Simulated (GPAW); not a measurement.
Calculation of the molecule and its ions of B2H6 (part 1 of 2)

- system: B2H6
- method: LDA (PW92)/sz(dzp), scalar-relativistic datasets (GPAW 26.7.0)

The geometry comes from this level: GFN2-xTB.

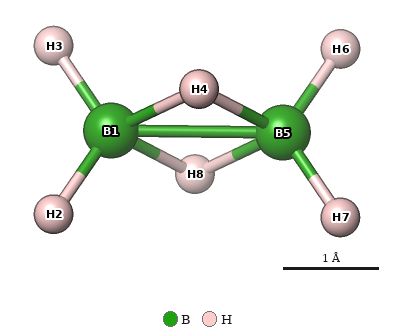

Fig. 1: The input geometry (ball-and-stick view, seen at a tilt; atoms are numbered from 1 in the order of the input).

### Input (run.py)
```python
from ase import Atoms
from gpaw import GPAW

# Geometry
mol = Atoms('BHHHBHHH',
    positions=[[  0.512330,  -0.651880,   0.361590],
               [  1.348300,  -1.184480,  -0.267850],
               [  0.361730,  -0.994490,   1.474260],
               [  0.629670,   0.651070,   0.285640],
               [ -0.512660,   0.652050,  -0.361420],
               [ -1.347930,   1.185240,   0.267880],
               [ -0.360500,   0.994270,  -1.473760],
               [ -0.630940,  -0.651780,  -0.286340]])
mol.center(vacuum=4.5)

energies = {}
for name, charge, unpaired in [('neutral', 0, 0), ('oxidised', 1, 1)]:
    mol.set_initial_magnetic_moments([unpaired / len(mol)] * len(mol))
    gpaw_calc = GPAW(mode='lcao',
                     basis='sz(dzp)',
                     h=0.25,
                     xc='LDA',
                     charge=charge,
                     occupations={'name': 'fermi-dirac', 'width': 0.0, 'fixmagmom': unpaired > 0},
                     maxiter=100,
                     symmetry='off',
                     txt='-')
    mol.calc = gpaw_calc
    energies[name] = mol.get_potential_energy()
    print(f'{name:10} {energies[name]:12.5f} eV')

ip = energies['oxidised'] - energies['neutral']
print(f'Vertical IP             {ip:.3f} eV')
```

Run on 1 thread of Arm Neoverse V1, 24 GiB of memory available, shared host.

Command:
```bash
python run.py
```

### Log
```
__  _  _
 | _ |_)|_||  |
 |__||  | ||/\| - 26.7.0

units:  Angstrom and eV
cores:  1
OpenMP: False

Versions:
  Python: 3.12.14
  ASE:    3.29.0
  Numpy:  2.5.5
  Scipy:  1.18.1
  Libxc:  7.0.0

        _gpaw.cpython-312-aarch64-linux-gnu.so

Input parameters:
  mode=LCAO(),
  basis={'default': 'sz(dzp)'},
  charge=0.0,
  h=0.25,
  maxiter=100,
  occupations=Occupations(name='fermi-dirac', width=0.0, fixmagmom=False),
  symmetry=Symmetry(point_group=False, time_reversal=False),
  xc=XC(name='LDA')
        .----------------------------.
       /|                            |
      / |                            |
     /  |                            |
    /   |                            |
   /    |                            |
  /     |                            |
 *      |                            |
 |      |                            |
 |      |                            |
 |      |       H  H H               |
 |      |         B B                |
 |      |        H H  H              |
 |      |                            |
 |      |                            |
 |      .----------------------------.
 |     /                            /
 |    /                            /
 |   /                            /
 |  /                            /
 | /                            /
 |/                            /
 *----------------------------*

Atoms  # Å, Bohr magnetons
|   | symbol |        x |        y |        z |    initial magnetic moments |
|---|--------|----------|----------|----------|-----------------------------|
| 0 |      B | 6.360260 | 5.032600 | 6.335350 | ( 0.0000,  0.0000,  0.0000) |
| 1 |      H | 7.196230 | 4.500000 | 5.705910 | ( 0.0000,  0.0000,  0.0000) |
| 2 |      H | 6.209660 | 4.689990 | 7.448020 | ( 0.0000,  0.0000,  0.0000) |
| 3 |      H | 6.477600 | 6.335550 | 6.259400 | ( 0.0000,  0.0000,  0.0000) |
| 4 |      B | 5.335270 | 6.336530 | 5.612340 | ( 0.0000,  0.0000,  0.0000) |
| 5 |      H | 4.500000 | 6.869720 | 6.241640 | ( 0.0000,  0.0000,  0.0000) |
| 6 |      H | 5.487430 | 6.678750 | 4.500000 | ( 0.0000,  0.0000,  0.0000) |
| 7 |      H | 5.216990 | 5.032700 | 5.687420 | ( 0.0000,  0.0000,  0.0000) |

Unit cell  # Å
| periodic |         x |         y |         z |   lengths |    angles |
|----------|-----------|-----------|-----------|-----------|-----------|
|       no | 11.696230 |  0.000000 |  0.000000 | 11.696230 | 90.000000 |
|       no |  0.000000 | 11.369720 |  0.000000 | 11.369720 | 90.000000 |
|       no |  0.000000 |  0.000000 | 11.948020 | 11.948020 | 90.000000 |

Number of symmetries: 1
Symmetry operations  # r_c * U_cc + t_c -> r_c
|   | kind |            matrix            |
|---|------|------------------------------|
| 0 |  E   |  1, 0, 0,  0, 1, 0,  0, 0, 1 |

BZ-sampling:
  Number of BZ points: 1
  Number of IBZ points: 1

  Monkhorst-Pack size: [1, 1, 1]
  Monkhorst-Pack shift: [0, 0, 0]

K-points  # in reciprocal-cell coordinates
|   |                                coordinates |     weight |
|---|--------------------------------------------|------------|
| 0 | (  0.00000000,   0.00000000,   0.00000000) | 1.00000000 |

basis functions: 14
Spin-components: 1 (collinear spins)
Bands:           12
Projectors:      28
Spin-degeneracy: 2
Datatype:        <class 'float'>

  Storage: CPU
  Wave functions: 1_344 bytes (1_344 per core)

Parallelization:
  kpt:    1
  domain: 1
  band:   1

Density:
  Valence electrons: 12.0
  Components: 1
  Grid points: [48 44 48]
  Charge: 0.0  # |e|

Potential:
  Grid points: [48 44 48]

species:
  B:
    name:    Boron
    Z:       5.0
    valence: 3
    core:    2
    charge:  0.0  # [|e|]
    file:    B.LDA.gz
    compensation charges:
      type: gauss
      rc: 0.20  # [Å]
      lmax: 2
    cutoffs:
      filter: 1.14  # [Å]
      core: 1.42  # [Å]
    projectors
    | kind |    occ | energy [eV] | rcut [Å] |
    |------|--------|-------------|----------|
    |   2s |  2.000 |      -9.383 |    0.635 |
    |   2p |  1.000 |      -3.714 |    0.635 |
    |    s |        |      17.828 |    0.635 |
    |    p |        |      23.498 |    0.635 |
    |    d |        |       0.000 |    0.635 |

    LCAO basis set for B:
      Name: sz(dzp)
      File: B.dzp.basis.gz
      Number of radial functions: 2
      Number of spherical harmonics: 4
        l=0, rc=6.6719 Bohr: 2s-sz confined orbital
        l=1, rc=8.2188 Bohr: 2p-sz confined orbital
      Number of RI-basis functions 0

  H:
    name:    Hydrogen
    Z:       1.0
    valence: 1
    core:    0
    charge:  0.0  # [|e|]
    file:    H.LDA.gz
    compensation charges:
      type: gauss
      rc: 0.15  # [Å]
      lmax: 2
    cutoffs:
      filter: 0.85  # [Å]
      core: 0.53  # [Å]
    projectors
    | kind |    occ | energy [eV] | rcut [Å] |
    |------|--------|-------------|----------|
    |   1s |  1.000 |      -6.353 |    0.476 |
    |    s |        |      20.858 |    0.476 |
    |    p |        |       0.000 |    0.476 |

    LCAO basis set for H:
      Name: sz(dzp)
      File: H.dzp.basis.gz
      Number of radial functions: 1
      Number of spherical harmonics: 1
        l=0, rc=6.4219 Bohr: 1s-sz confined orbital
      Number of RI-basis functions 0

Reference energy: -1398.002318  # eV

eigensolver:
  <gpaw.new.lcao.eigensolver.LCAOEigensolver object at 0xfdd72b2969c0>
density mixing:
  MSR1-Mixer
  Pratt-step length: 0.05
  Maximum mixing coefficient: 0.75
  Old densities: 10
  SVD Regularization: 0.005
  Good broyden scale: 1.0
  Trust region scale: 1.0
  Backstep threshold: 4.0
  History deletion threshold: 6.0
  Fourier metric: weight=20.0, sigma=0.015

occupation numbers:
  # Zero width

FastPoissonSolver using
    Stencil: 6*3+1=19 point O(h^6) finite-difference Laplacian
    FFT axes: []
    FST axes: [np.int64(1), np.int64(0), np.int64(2)]

xc functional:
  name: None
interpolation: tri-quintic # 5. degree polynomial

        .----------------------------.
       /|                            |
      / |                            |
     /  |                            |
    /   |                            |
   /    |                            |
  /     |                            |
 *      |                            |
 |      |                            |
 |      |                            |
 |      |       H  H H               |
 |      |         B B                |
 |      |        H H  H              |
 |      |                            |
 |      |                            |
 |      .----------------------------.
 |     /                            /
 |    /                            /
 |   /                            /
 |  /                            /
 | /                            /
 |/                            /
 *----------------------------*

Atoms  # Å, Bohr magnetons
|   | symbol |        x |        y |        z |    initial magnetic moments |
|---|--------|----------|----------|----------|-----------------------------|
| 0 |      B | 6.360260 | 5.032600 | 6.335350 | ( 0.0000,  0.0000,  0.0000) |
| 1 |      H | 7.196230 | 4.500000 | 5.705910 | ( 0.0000,  0.0000,  0.0000) |
| 2 |      H | 6.209660 | 4.689990 | 7.448020 | ( 0.0000,  0.0000,  0.0000) |
| 3 |      H | 6.477600 | 6.335550 | 6.259400 | ( 0.0000,  0.0000,  0.0000) |
| 4 |      B | 5.335270 | 6.336530 | 5.612340 | ( 0.0000,  0.0000,  0.0000) |
| 5 |      H | 4.500000 | 6.869720 | 6.241640 | ( 0.0000,  0.0000,  0.0000) |
| 6 |      H | 5.487430 | 6.678750 | 4.500000 | ( 0.0000,  0.0000,  0.0000) |
| 7 |      H | 5.216990 | 5.032700 | 5.687420 | ( 0.0000,  0.0000,  0.0000) |

Unit cell  # Å
| periodic |         x |         y |         z |   lengths |    angles |
|----------|-----------|-----------|-----------|-----------|-----------|
|       no | 11.696230 |  0.000000 |  0.000000 | 11.696230 | 90.000000 |
|       no |  0.000000 | 11.369720 |  0.000000 | 11.369720 | 90.000000 |
|       no |  0.000000 |  0.000000 | 11.948020 | 11.948020 | 90.000000 |

Number of symmetries: 1
Symmetry operations  # r_c * U_cc + t_c -> r_c
|   | kind |            matrix            |
|---|------|------------------------------|
| 0 |  E   |  1, 0, 0,  0, 1, 0,  0, 0, 1 |

BZ-sampling:
  Number of BZ points: 1
  Number of IBZ points: 1

  Monkhorst-Pack size: [1, 1, 1]
  Monkhorst-Pack shift: [0, 0, 0]

K-points  # in reciprocal-cell coordinates
|   |                                coordinates |     weight |
|---|--------------------------------------------|------------|
| 0 | (  0.00000000,   0.00000000,   0.00000000) | 1.00000000 |

basis functions: 14
Spin-components: 1 (collinear spins)
Bands:           12
Projectors:      28
Spin-degeneracy: 2
Datatype:        <class 'float'>

  Storage: CPU
  Wave functions: 1_344 bytes (1_344 per core)

Parallelization:
  kpt:    1
  domain: 1
  band:   1

Density:
  Valence electrons: 12.0
  Components: 1
  Grid points: [48 44 48]
  Charge: 0.0  # |e|

Potential:
  Grid points: [48 44 48]

species:
  B:
    name:    Boron
    Z:       5.0
    valence: 3
    core:    2
    charge:  0.0  # [|e|]
    file:    B.LDA.gz
    compensation charges:
      type: gauss
      rc: 0.20  # [Å]
      lmax: 2
    cutoffs:
      filter: 1.14  # [Å]
      core: 1.42  # [Å]
    projectors
    | kind |    occ | energy [eV] | rcut [Å] |
    |------|--------|-------------|----------|
    |   2s |  2.000 |      -9.383 |    0.635 |
    |   2p |  1.000 |      -3.714 |    0.635 |
    |    s |        |      17.828 |    0.635 |
    |    p |        |      23.498 |    0.635 |
    |    d |        |       0.000 |    0.635 |

    LCAO basis set for B:
      Name: sz(dzp)
      File: B.dzp.basis.gz
      Number of radial functions: 2
      Number of spherical harmonics: 4
        l=0, rc=6.6719 Bohr: 2s-sz confined orbital
        l=1, rc=8.2188 Bohr: 2p-sz confined orbital
      Number of RI-basis functions 0

  H:
    name:    Hydrogen
    Z:       1.0
    valence: 1
    core:    0
    charge:  0.0  # [|e|]
    file:    H.LDA.gz
    compensation charges:
      type: gauss
      rc: 0.15  # [Å]
      lmax: 2
    cutoffs:
      filter: 0.85  # [Å]
      core: 0.53  # [Å]
    projectors
    | kind |    occ | energy [eV] | rcut [Å] |
    |------|--------|-------------|----------|
    |   1s |  1.000 |      -6.353 |    0.476 |
    |    s |        |      20.858 |    0.476 |
    |    p |        |       0.000 |    0.476 |

    LCAO basis set for H:
      Name: sz(dzp)
      File: H.dzp.basis.gz
      Number of radial functions: 1
      Number of spherical harmonics: 1
        l=0, rc=6.4219 Bohr: 1s-sz confined orbital
      Number of RI-basis functions 0

Reference energy: -1398.002318  # eV

eigensolver:
  <gpaw.new.lcao.eigensolver.LCAOEigensolver object at 0xfdd72b2f0470>
density mixing:
  MSR1-Mixer
  Pratt-step length: 0.05
  Maximum mixing coefficient: 0.75
  Old densities: 10
  SVD Regularization: 0.005
  Good broyden scale: 1.0
  Trust region scale: 1.0
  Backstep threshold: 4.0
  History deletion threshold: 6.0
  Fourier metric: weight=20.0, sigma=0.015

occupation numbers:
  # Zero width

FastPoissonSolver using
    Stencil: 6*3+1=19 point O(h^6) finite-difference Laplacian
    FFT axes: []
    FST axes: [np.int64(1), np.int64(0), np.int64(2)]

xc functional:
  name: None
interpolation: tri-quintic # 5. degree polynomial

Initialization done in: 1.288 s

convergence criteria:
- Maximum [total energy] change in last 3 cyles: 0.0005 eV / valence electron
- Maximum integral of absolute [dens]ity change: 0.0001 electrons / valence electron
- Maximum integral of absolute [eigenst]ate change: 4e-08 eV^2 / valence electron
maximum number of iterations: 100

SCF iterations
|iter     |     time |      energy | eigst |  dens |
|---------|----------|-------------|-------|-------|
|iter:   1| 00:00:02 |  -25.985772 |      c|       |
|iter:   2| 00:00:02 |  -25.920467 |      c| -0.95 |
|iter:   3| 00:00:02 |  -25.535996 |      c| -0.98 |
|iter:   4| 00:00:02 |  -25.529557 |      c| -1.55 |
|iter:   5| 00:00:02 |  -25.529236 |      c| -2.14 |
|iter:   6| 00:00:03 |  -25.529224c|      c| -3.24 |
|iter:   7| 00:00:03 |  -25.529224c|      c| -4.60c|

Converged in 7 steps
SCF loop duration: 0.929 s (0.133 s/step)
Energy contributions relative to reference atoms: (reference = -1398.002318)

Energy contributions:
  Kinetic:          -6.493831
  Coulomb:           1.609440
  Zero:             -0.005702
  External:          0.000000
  Xc:              -20.639132
  Entropy:           0.000000
  Spinorbit:         0.000000
  ----------------------------
  Free energy:     -25.529224
  Extrapolated:    -25.529224

dipole moment: (-0.000091, -0.000455, -0.000082)  # |e|*Ang
```

Cost: the GPAW run behind this (8 atoms in its input) took 7 s on one thread of Arm Neoverse V1. The machine was shared with other jobs.
